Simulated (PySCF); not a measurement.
```xyz
15
charge 0, multiplicity 1
C    -2.1677    2.3100    0.0369
C    -1.6789    1.2649   -0.2762
C    -1.0871   -0.0221   -0.6245
C    -1.3890   -1.0902    0.4416
C     0.3366    0.1427   -0.7199
N     1.4757    0.2727   -0.7578
Al    3.1224   -0.3555    0.1703
H    -2.6080    3.2246    0.3030
H    -1.4716   -0.3439   -1.6023
H    -0.9304   -2.0361    0.1640
H    -0.9931   -0.7787    1.4054
H    -2.4651   -1.2213    0.5263
H     4.2954    0.2665   -0.6462
H     2.8040   -1.8910   -0.0127
H     2.7523    0.2655    1.5703
```

What structure does this define?

The molecule is C₅H₈AlN. SMILES: `C#C[C@H](C)C#[N+][AlH3-]`. Among its groups: alkyne. The point group is C1. Coordination, clear cases only: 3 C linear; 2 C tetrahedral; 1 N bent.

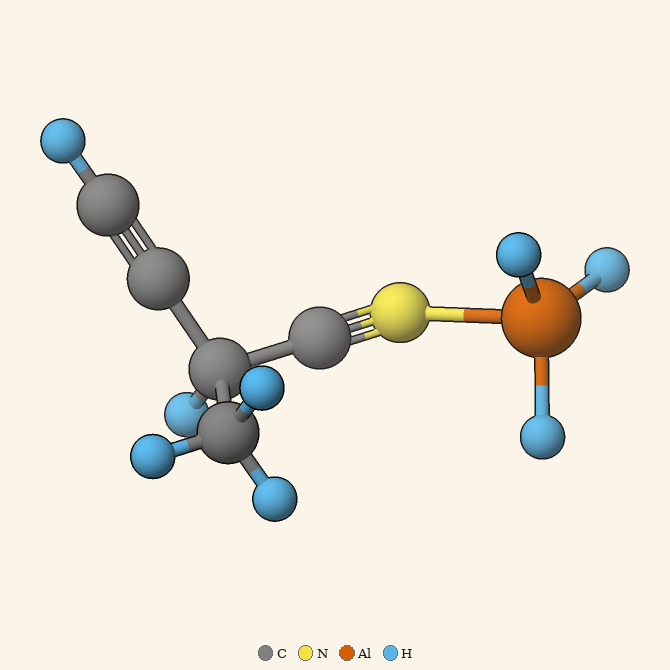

The picture comes from a calculation with PySCF.

The TDDFT wB97X-D/def2-SVPD run behind this (15 atoms in its input) took 72 s on one thread of Arm Neoverse N1, with a peak memory of 0.89 GiB. The host was shared, so the time is rough.
